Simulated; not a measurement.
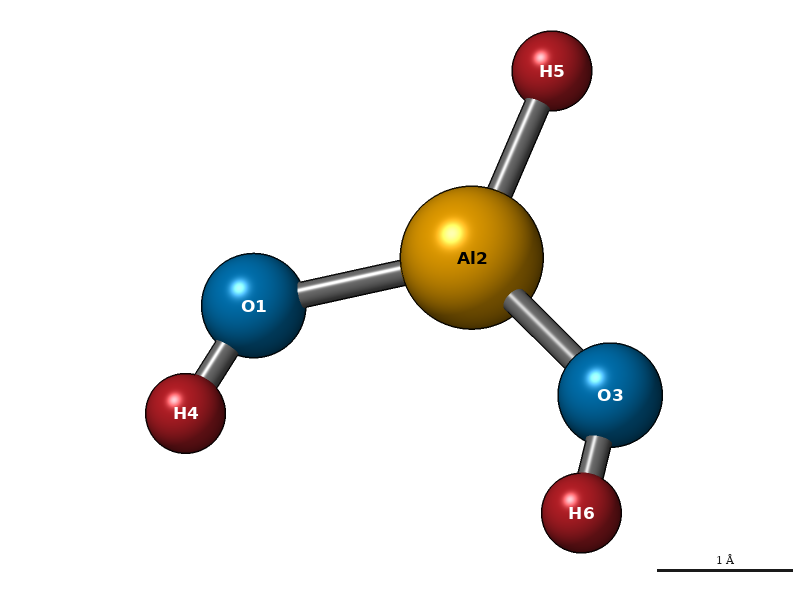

Numbered structure. The geometry was computed by an optimisation with PBE-D4/def2-SVP. No frequency run is at hand to confirm it as a minimum.

Give the bond lengths.

```
  bond  length (Å)
O1–Al2       1.715
 O1–H4       0.968
Al2–O3       1.715
Al2–H5       1.577
 O3–H6       0.968
```

The run behind this (6 atoms in its input) took 2.5 s on 4 threads of Intel Xeon 6975P-C. The host was shared, and the program was a development build.
